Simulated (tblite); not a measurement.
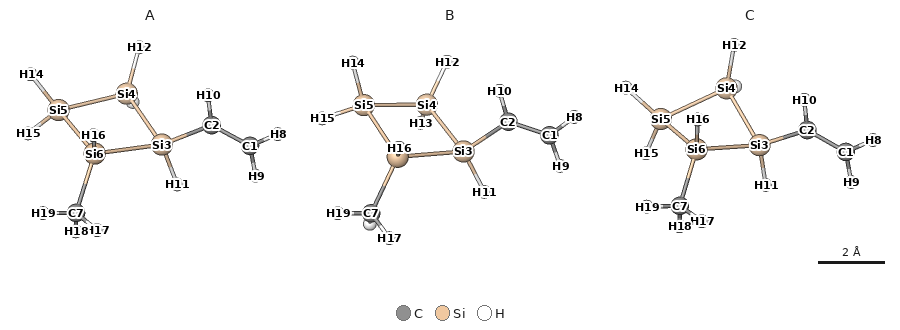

3 geometries from one relaxation of C3H12Si4, in shuffled order. The picture is a ball-and-stick view, seen from a free direction.

Level of theory: GFN2-xTB geometry optimisation, gas phase (tblite). 

Q: Order the frames from highest to lowest energy.

A: C, A, B. They are steps 0, 58, 120, at +15.8 kcal/mol, +1.23 kcal/mol relative to the last. The energy falls by 15.8 kcal/mol in 120 geometry steps. The atom that moves furthest after the best rigid fit is H15 (1.52 Å). By element the largest moves are H 1.52 Å, Si 0.64 Å, C 0.54 Å. Among the contacts that change: Si3–Si6 2.295 → 2.379 Å, C2–Si3 1.799 → 1.880 Å, Si6–C7 1.827 → 1.906 Å, Si3–Si4 2.290 → 2.368 Å. Among the angles between lasting bonds that change: C7–Si6–H16 115.0° → 104.6°, H12–Si4–H13 112.6° → 102.6°, C2–Si3–H11 114.1° → 105.0°. Among other motions, torsion angles change about Si3–Si6 by about 40°, Si3–Si4 by about 35°, Si5–Si6 by about 35°. The run took 1.4 s on 1 thread of Arm Neoverse V1, with other jobs on the host.
